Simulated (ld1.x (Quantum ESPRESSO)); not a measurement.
**Hf: generating and testing a PAW potential**

Task: generate the file, and judge it by its errors in other configurations, its logarithmic derivatives, its ghosts and its cutoff.

Program: ld1.x (Quantum ESPRESSO) 7.5. Reference atom: PBE, scalar-relativistic, spherical and spin-unpolarised. All values are calculated.

**1. The design**

The settings as typed:

```
element                 : hafnium (Hf, Z = 72)
type                    : PAW
frozen core             : [Kr] 4d10
valence charge          : 26
reference configuration : 4f14 5s2 5p6 5d2.5 6s1.5 6p0
partial waves           : 5s (bound): rcut 1.85, rcutus 2.05 bohr; 6s (bound): rcut 1.85, rcutus 2.05 bohr; 5p (bound): rcut 1.75, rcutus 1.95 bohr; 6p (bound, empty): rcut 1.75, rcutus 1.95 bohr; 5d (bound): rcut 1.75, rcutus 1.95 bohr; 5d channel at 0.55 Ry: rcut 1.75, rcutus 1.95 bohr; 4f (bound): rcut 0.70, rcutus 0.95 bohr; 4f channel at 3.15 Ry: rcut 0.70, rcutus 0.95 bohr
local potential         : all-electron potential smoothed inside 1.65 bohr (lloc = -1)
core correction         : Bessel-smoothed model core inside 0.45 bohr
augmentation charge     : PSQ, inside the norm-conserving radii
```

**2. Generating the potential**

Input file Hf.in:

```
 &input
   title='Hf', zed=72., rel=1, dft='PBE', iswitch=3,
   config='[Xe] 4f14 5d2.5 6s1.5 6p0',
   nld=4, rlderiv=2.25, eminld=-7.0, emaxld=5.0, deld=0.02
 /
 &inputp
   pseudotype=3, lpaw=.true., tm=.true., lloc=-1, rcloc=1.65,
   nlcc=.true., new_core_ps=.true., rcore=0.45,
   which_augfun='PSQ', rmatch_augfun_nc=.true.,
   file_pseudopw='Hf.UPF', file_wfcaegen='ae.wfc', file_wfcncgen='nc.wfc', file_beta='beta', file_chi='chi', file_wfcusgen='us.wfc'
 /
8
5S  1  0   2.00   0.00  1.85  2.05  0.0
6S  2  0   1.50   0.00  1.85  2.05  0.0
5P  2  1   6.00   0.00  1.75  1.95  0.0
6P  3  1   0.00   0.00  1.75  1.95  0.0
5D  3  2   2.50   0.00  1.75  1.95  0.0
5D  3  2   0.00   0.55  1.75  1.95  0.0
4F  4  3  14.00   0.00  0.70  0.95  0.0
4F  4  3   0.00   3.15  0.70  0.95  0.0
 &test
   configts(1)='4f14 5s2 5p6 5d2.5 6s1.5 6p0'
 /
```

Run with:

```console
$ ld1.x < Hf.in > Hf.out
```

Output in Hf.out (without the banner and most projector matrices):

```text
     Program LD1 v.7.5
     --------------------------- All-electron run ----------------------------

     Hf
     scalar relativistic calculation

     atomic number is 72.00
     dft =PBE   lsd =0 sic =0 latt =0  beta=0.20 tr2=1.0E-14
     Exchange-correlation= PBE
                           (   1   4   3   4   0   0   0)
     mesh =1271 r(mesh) =  99.31870 a.u. xmin = -7.00 dx = 0.01250
     1 Ry =  13.60569312 eV, c = 137.03599908

     n l     nl                  e(Ry)          e(Ha)          e(eV)
     1 0     1S 1( 2.00)     -4798.5594     -2399.2797    -65287.7270
     2 0     2S 1( 2.00)      -820.5912      -410.2956    -11164.7115
     2 1     2P 1( 6.00)      -720.4614      -360.2307     -9802.3769
     3 0     3S 1( 2.00)      -186.9333       -93.4666     -2543.3570
     3 1     3P 1( 6.00)      -157.0249       -78.5125     -2136.4332
     4 0     4S 1( 2.00)       -37.6177       -18.8088      -511.8146
     4 1     4P 1( 6.00)       -27.8076       -13.9038      -378.3412
     3 2     3D 1(10.00)      -121.6492       -60.8246     -1655.1222
     5 0     5S 1( 2.00)        -4.8702        -2.4351       -66.2620
     5 1     5P 1( 6.00)        -2.5636        -1.2818       -34.8797
     4 2     4D 1(10.00)       -15.1355        -7.5677      -205.9286
     4 3     4F 1(14.00)        -1.1826        -0.5913       -16.0902
     5 2     5D 1( 2.50)        -0.1689        -0.0844        -2.2977
     6 0     6S 1( 1.50)        -0.3602        -0.1801        -4.9002
     6 1     6P 1( 0.00)        -0.0973        -0.0486        -1.3235

     final scf error:  9.0E-16 reached in  24 iterations

     Etot =  -30156.350724 Ry,  -15078.175362 Ha, -410298.053655 eV

     Ekin =   33046.560356 Ry,   16523.280178 Ha,  449621.358975 eV
     Encl =  -74403.978424 Ry,  -37201.989212 Ha,-1012317.697566 eV
     Eh   =   11816.287863 Ry,    5908.143931 Ha,  160768.786513 eV
     Exc  =    -615.220518 Ry,    -307.610259 Ha,   -8370.501578 eV

     normalization and overlap integrals

     s(1S/1S) =  1.000000  <r> =   0.0190  <r2> =    0.0005  r(max) =   0.0120
     s(2S/2S) =  1.000000  <r> =   0.0804  <r2> =    0.0076  r(max) =   0.0679
     s(2P/2P) =  1.000000  <r> =   0.0717  <r2> =    0.0063  r(max) =   0.0556
     s(3S/3S) =  1.000000  <r> =   0.2086  <r2> =    0.0498  r(max) =   0.1917
     s(3P/3P) =  1.000000  <r> =   0.2085  <r2> =    0.0504  r(max) =   0.1893
     s(4S/4S) =  1.000000  <r> =   0.4682  <r2> =    0.2475  r(max) =   0.4375
     s(4P/4P) =  1.000000  <r> =   0.4976  <r2> =    0.2818  r(max) =   0.4599
     s(3D/3D) =  1.000000  <r> =   0.1890  <r2> =    0.0419  r(max) =   0.1550
     s(5S/5S) =  1.000000  <r> =   1.1358  <r2> =    1.4522  r(max) =   1.0109
     s(5P/5P) =  1.000000  <r> =   1.3453  <r2> =    2.0608  r(max) =   1.1599
     s(4D/4D) =  1.000000  <r> =   0.5351  <r2> =    0.3323  r(max) =   0.4716
     s(4F/4F) =  1.000000  <r> =   0.6778  <r2> =    0.5970  r(max) =   0.4542
     s(5D/5D) =  1.000000  <r> =   2.6071  <r2> =    8.6529  r(max) =   1.7089
     s(6S/6S) =  1.000000  <r> =   3.4990  <r2> =   14.0008  r(max) =   2.9251
     s(6P/6P) =  1.000000  <r> =   5.2744  <r2> =   32.5710  r(max) =   4.1509

     ------------------------ End of All-electron run ------------------------

     --------------------- Generating PAW atomic setup --------------------

      Generating local potential from pseudized AE potential:
      Matching radius rcloc =   1.6500

      Local pseudo, rcloc= 1.646 Estimated cut-off energy=     9.26 Ry

      Computing core charge for nlcc:

       r > 0.45 : true rho core
      Core charge pseudized with two Bessel functions
      Integrated core pseudo-charge :  21.37
      Wfc-us  5S rcutus= 2.061  Estimated cut-off energy=    13.38 Ry
      Wfc-us  6S rcutus= 2.061  Estimated cut-off energy=    27.25 Ry
      Wfc-us  5P rcutus= 1.961  Estimated cut-off energy=    21.87 Ry
      Wfc-us  6P rcutus= 1.961  Estimated cut-off energy=    39.13 Ry
      Wfc-us  5D rcutus= 1.961  Estimated cut-off energy=    29.16 Ry
      Wfc-us  5D rcutus= 1.961  Estimated cut-off energy=    31.07 Ry
      Wfc-us  4F rcutus= 0.950  Estimated cut-off energy=   175.79 Ry
      Wfc-us  4F rcutus= 0.950  Estimated cut-off energy=   274.01 Ry

     Required augmentation: PSQ   radius:    2.050000

     Q pseudized with Bessel functions
     Expected ecutrho=    1305.6049 due to l1=  3   l2=  3

     Estimated PAW energy =-1152.059343 Ryd

     The PAW screened D coefficients
     5.26502     4.94690     0.00000     0.00000     0.00000     0.00000
     0.00000     0.00000
     4.94690     3.13684     0.00000     0.00000     0.00000     0.00000
     0.00000     0.00000
     0.00000     0.00000     1.22137     0.64960     0.00000     0.00000
     0.00000     0.00000
     0.00000     0.00000     0.64960     0.19255     0.00000     0.00000
     0.00000     0.00000
     0.00000     0.00000     0.00000     0.00000     0.16342     0.14697
     0.00000     0.00000
     0.00000     0.00000     0.00000     0.00000     0.14697     0.13542
     0.00000     0.00000
     0.00000     0.00000     0.00000     0.00000     0.00000     0.00000
    -9.80566    -6.23296
     0.00000     0.00000     0.00000     0.00000     0.00000     0.00000
    -6.23296    -5.97495

     The PAW descreened D coefficients (US)
     4.35942     0.84624     0.00000     0.00000     0.00000     0.00000
     0.00000     0.00000
     0.84624     0.34214     0.00000     0.00000     0.00000     0.00000
     0.00000     0.00000
     0.00000     0.00000     0.99287    -0.22333     0.00000     0.00000
     0.00000     0.00000
     0.00000     0.00000    -0.22333    -0.43705     0.00000     0.00000
     0.00000     0.00000
     0.00000     0.00000     0.00000     0.00000     0.27338     0.21488
     0.00000     0.00000
     0.00000     0.00000     0.00000     0.00000     0.21488     0.17852
     0.00000     0.00000
     0.00000     0.00000     0.00000     0.00000     0.00000     0.00000
    -1.77730     0.12313
     0.00000     0.00000     0.00000     0.00000     0.00000     0.00000
     0.12313    -3.26147

     ------------------- End of pseudopotential generation -------------------

     [... the all-electron block is printed once more ...]


     Computing logarithmic derivative in   2.26393
     Computing logarithmic derivative in   2.26393
     Computing the partial wave expansion
     R is outside the sphere for l=    0 j= 0.00
     R is outside the sphere for l=    0 j= 0.00
     R is outside the sphere for l=    1 j= 0.00
     R is outside the sphere for l=    1 j= 0.00
     R is outside the sphere for l=    2 j= 0.00
     R is outside the sphere for l=    2 j= 0.00
     R is outside the sphere for l=    3 j= 0.00
     R is outside the sphere for l=    3 j= 0.00

     ---------------------- Testing the pseudopotential ----------------------

     Hf
     scalar relativistic calculation

     atomic number is 72.00   valence charge is 26.00
     dft = SLA  PW   PBX  PBC   lsd =0 sic =0 latt =0  beta=0.20 tr2=1.0E-14
     mesh =1271 r(mesh) =  99.31870 xmin = -7.00 dx = 0.01250

     n l     nl             e AE (Ry)        e PS (Ry)    De AE-PS (Ry)
     4 3     4F   1(14.00)       -1.18260       -1.18257       -0.00003
     1 0     5S   1( 2.00)       -4.87017       -4.87014       -0.00003
     2 1     5P   1( 6.00)       -2.56361       -2.56359       -0.00002
     3 2     5D   1( 2.50)       -0.16888       -0.16887       -0.00001
     2 0     6S   1( 1.50)       -0.36016       -0.36016       -0.00000
     3 1     6P   1( 0.00)       -0.09728       -0.09728       -0.00000

     eps = 8.6E-16  iter = 19

     Etot =  -30156.350724 Ry,  -15078.175362 Ha, -410298.053655 eV
     Etotps = -1152.059351 Ry,    -576.029675 Ha,  -15674.565986 eV

     Ekin =    1079.068968 Ry,     539.534484 Ha,   14681.481243 eV
     Encl =   -2199.001422 Ry,   -1099.500711 Ha,  -29918.938528 eV
     Ehrt =     583.093673 Ry,     291.546836 Ha,    7933.393575 eV
     Ecxc =    -615.220570 Ry,    -307.610285 Ha,   -8370.502275 eV
     (Ecc =     -80.961477 Ry,     -40.480739 Ha,   -1101.537013 eV)

     ---------------------- End of pseudopotential test ----------------------
```

Wall time 2.8 s (1 thread of Neoverse-V2, shared host). This counts the later configuration tests of the new file too.

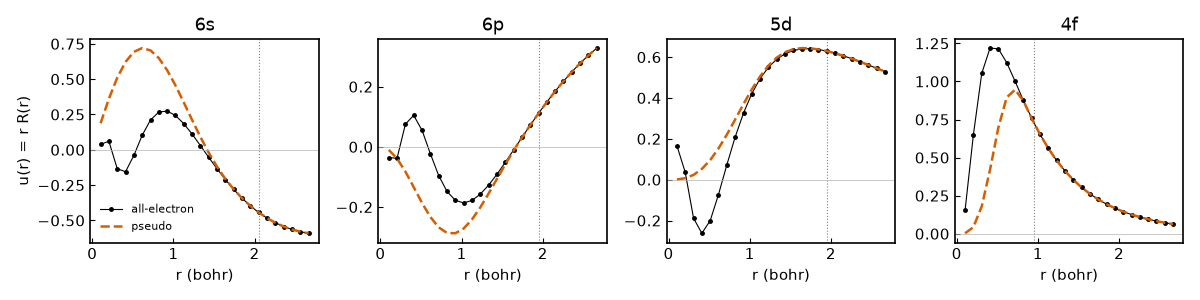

All-electron and pseudo partial waves (6s, 6p, 5d, 4f), with the matching radii dotted. The curves join 26 sampled radii, too few to resolve the innermost nodes.

(Part 1 of 2 ends here.)
